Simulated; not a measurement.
# C₇H₅MoNO₂S: what the fields show

Input

```
crystal:
  periodic: [false, false, false]
  atoms:
    - {symbol: Mo, position_ang: [-0.028061, -0.051165, -0.715019]}
    - {symbol: C, position_ang: [0.686987, -1.015417, 1.347432]}
    - {symbol: C, position_ang: [-0.746280, -0.970667, 1.332496]}
    - {symbol: C, position_ang: [-1.154996, 0.402786, 1.319888]}
    - {symbol: C, position_ang: [0.036525, 1.210725, 1.334991]}
    - {symbol: C, position_ang: [1.162247, 0.339318, 1.346621]}
    - {symbol: H, position_ang: [1.309239, -1.917858, 1.374408]}
    - {symbol: H, position_ang: [-1.415462, -1.840312, 1.329922]}
    - {symbol: H, position_ang: [-2.186644, 0.773872, 1.335923]}
    - {symbol: H, position_ang: [0.069566, 2.307363, 1.336110]}
    - {symbol: H, position_ang: [2.215141, 0.648110, 1.353065]}
    - {symbol: C, position_ang: [1.638938, 0.054204, -1.783775]}
    - {symbol: O, position_ang: [2.643217, 0.098794, -2.373828]}
    - {symbol: C, position_ang: [-0.789887, 1.437021, -1.776857]}
    - {symbol: O, position_ang: [-1.268556, 2.325200, -2.360968]}
    - {symbol: N, position_ang: [-0.751072, -1.318581, -1.797384]}
    - {symbol: S, position_ang: [-1.420911, -2.483382, -2.603045]}
basis:
  gaussian: {orbitals: def2-TZVP, fitting: {mean_field: def2-universal-jkfit}, initial_orbitals: start.molden}
hamiltonian: {xc: pbe0, dispersion: d4}
scf: {omitted_lower_state_checks: [starts]}
output: {orbitals: {seedname: orbitals}}
```

Launched as:

```sh
dft run in.yaml --threads 2 --pin off --events-out ev --progress --plain --max-ram 22528MiB --backend cuda --devices 0, --max-vram 18GiB
```

Geometry: PBE-D4/def2-SVP; core potentials replace the inner electrons of Mo.

Method: RKS PBE0-D4/def2-TZVP.

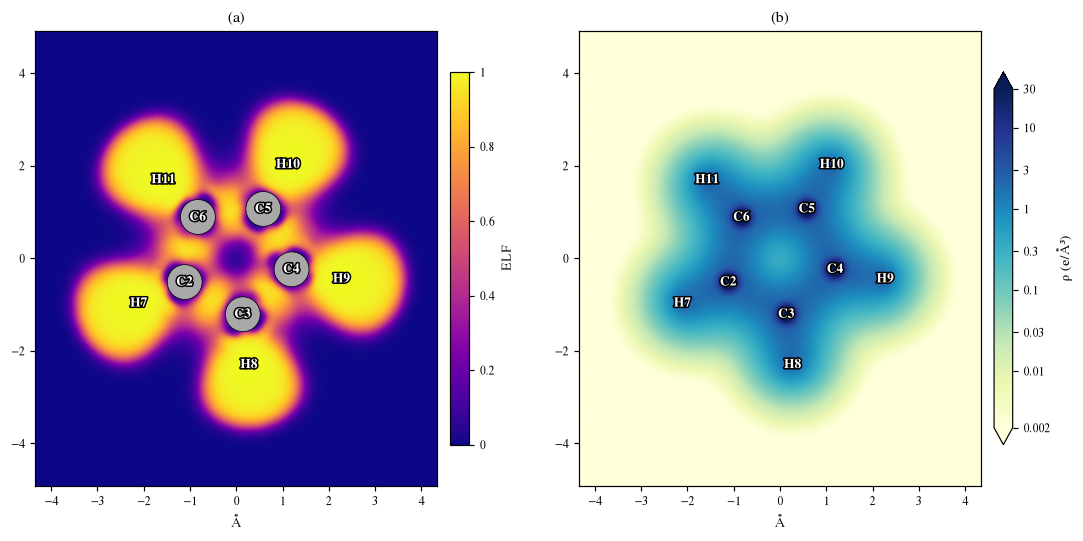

Figure 1. (a) electron localisation function; (b) electron density on the plane of atoms C4, C5 and H10. Grey discs cover the atomic cores in the ELF map.

Q: What do the fields say about this system?

A: Atoms in the plane: C and H. C–C (1.42 Å): ρ is about 2 e/Å³ halfway; the ELF peaks at about 0.95 between the atoms: a covalent bond. C–H (1.10 Å): ρ is about 2 e/Å³ halfway; the ELF climbs to about 1 towards the hydrogen, as it does in any bond to H: an ordinary covalent bond to hydrogen.

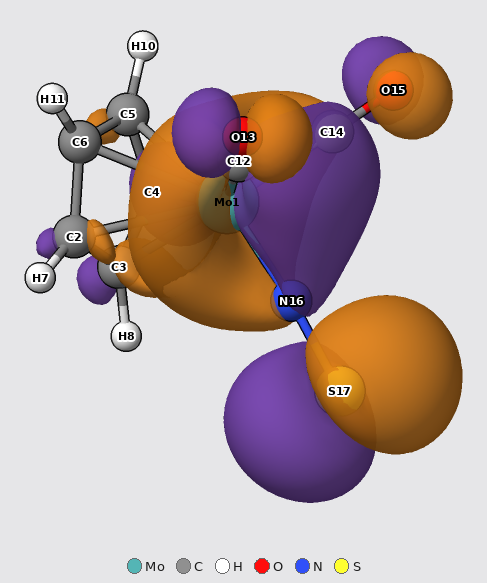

Figure 2. The HOMO−1 at ±0.06 Å⁻³ᐟ² (orange and purple are the two phases), seen at a tilt.

Q: Describe this orbital and give its energy.

A: It lies mainly on S17 (about 35 %), Mo1 (about 35 %) and N16 (about 5 %). Its energy is −6.46 eV.

Time and hardware: the PBE0-D4/def2-TZVP single point behind this (17 atoms in its input) needed 2.7 s (wall time) on one NVIDIA H100 GPU, with 2 threads of AMD EPYC 7R13. The host and GPU were shared, and the program was a development build.
